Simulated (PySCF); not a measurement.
# Frequency calculation of S$_{4}$At (charge −1)

S$_{4}$At, charge −1, computed with RKS-based B3LYP, At def2-SVPD with ECP60, S def2-SVPD; non-relativistic Hamiltonian with a scalar-relativistic core potential; density fitting (PySCF 2.14.0).

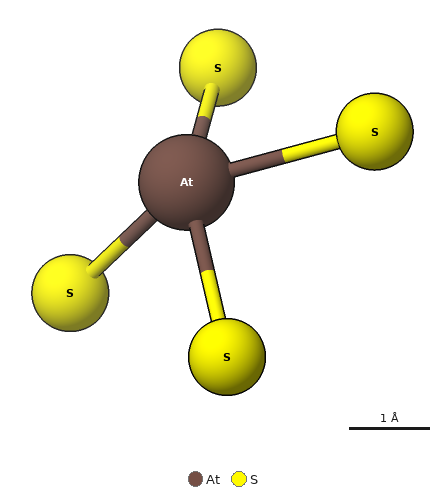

The structure (ball-and-stick view, seen at a tilt).

**Input**
```python
from pyscf import gto, scf, dft
mol = gto.M(atom='''
At     0.000000     0.000000    -0.277849
S     -0.000000     2.426076     0.460451
S     -0.000000    -2.426076     0.460451
S      2.426076    -0.000000     0.460451
S     -2.426076    -0.000000     0.460451''',
    basis={'At': 'def2-SVPD', 'S': 'def2-SVPD'},
    ecp={'At': 'def2-SVPD'},
    charge=-1, spin=0)
mf = dft.RKS(mol, xc='B3LYP')
mf.grids.atom_grid = (75, 302)
aux = {'At': 'def2-universal-JKFIT', 'S': 'def2-universal-JKFIT'}
mf = mf.density_fit(auxbasis=aux)
mf.conv_tol = 1e-09
mf.diis_space = 10
mf.max_cycle = 60
mf.verbose = 4
mf.kernel()
```

The script is an equivalent of the set-up of the self-consistent field. The run itself was carried out by a driver, which started from the orbitals of the step before it where there was one and computed the further properties.

Launch command:
```bash
OMP_NUM_THREADS=2 python axn.py task.json out
```

**Log**
```
init E= -1854.83315455948
  HOMO = -0.102093457577103  LUMO = -0.0488058004534347  gap/eV = 1.45003
cycle= 1 E= -1854.83315455828  delta_E= 1.19e-09  |g|= 5.45e-05  |ddm|= 8.21e-05
  HOMO = -0.102093289539998  LUMO = -0.0488058136029231  gap/eV = 1.45003
cycle= 2 E= -1854.83315449104  delta_E= 6.72e-08  |g|= 0.00041  |ddm|= 0.000613
  HOMO = -0.102093453486339  LUMO = -0.0488058145850187  gap/eV = 1.45003
cycle= 3 E= -1854.83315455937  delta_E= -6.83e-08  |g|= 1.68e-05  |ddm|= 0.000543
  HOMO = -0.10209345814872  LUMO = -0.048805813291446  gap/eV = 1.45003
cycle= 4 E= -1854.8331545595  delta_E= -1.23e-10  |g|= 6.9e-07  |ddm|= 2.64e-05
  HOMO = -0.102093462679444  LUMO = -0.0488058125626692  gap/eV = 1.45003
cycle= 5 E= -1854.8331545595  delta_E= -1.82e-12  |g|= 8.96e-08  |ddm|= 1.06e-06
  HOMO = -0.102093462661864  LUMO = -0.0488058122393644  gap/eV = 1.45003
Extra cycle  E= -1854.83315455949  delta_E= 4.55e-12  |g|= 1.95e-07  |ddm|= 3.85e-07
converged SCF energy = -1854.83315455949
```

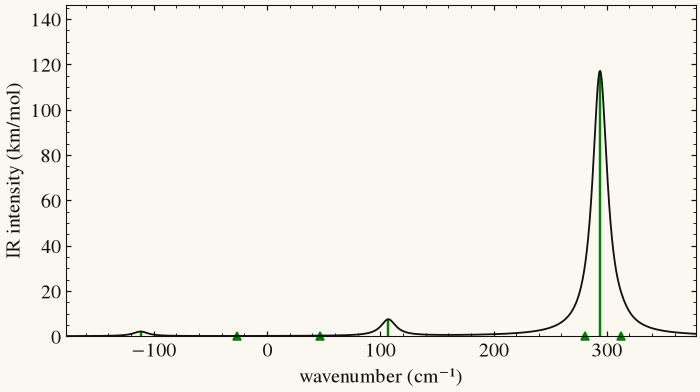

Harmonic infrared spectrum, unscaled: sticks (degenerate modes added up, dark ones marked on the axis) with a Lorentzian envelope of 16 cm⁻¹ full width, scaled to the tallest stick; imaginary modes are drawn at negative wavenumbers. 9 modes from 112i to 313 cm⁻¹, 3 imaginary beyond 8i (112i, 112i, 27i cm⁻¹): not a minimum. The strongest line is at 294 cm⁻¹ (117 km/mol). All modes, in cm⁻¹ (km/mol): 112i (1.0), 112i (1.0), 27i (0.0), 46 (0.0), 107 (7.3), 280 (0.0), 294 (59), 294 (59), 313 (1.3).

**Key numbers**

| quantity | value |
| --- | --- |
| outcome | converged |
| total energy | −1854.833155 hartree |
| HOMO | −2.78 eV |
| LUMO | −1.33 eV |
| zero-point energy | 0.003041 hartree |
| wavenumbers, lowest and highest | 112i and 313 cm⁻¹ |
| hardware | 2 threads of Arm Neoverse V1, 24 GiB of memory available, shared host |
| wall time | 2.4 min (CPU time 3.8 min) |
| peak memory | 1.7 GiB |
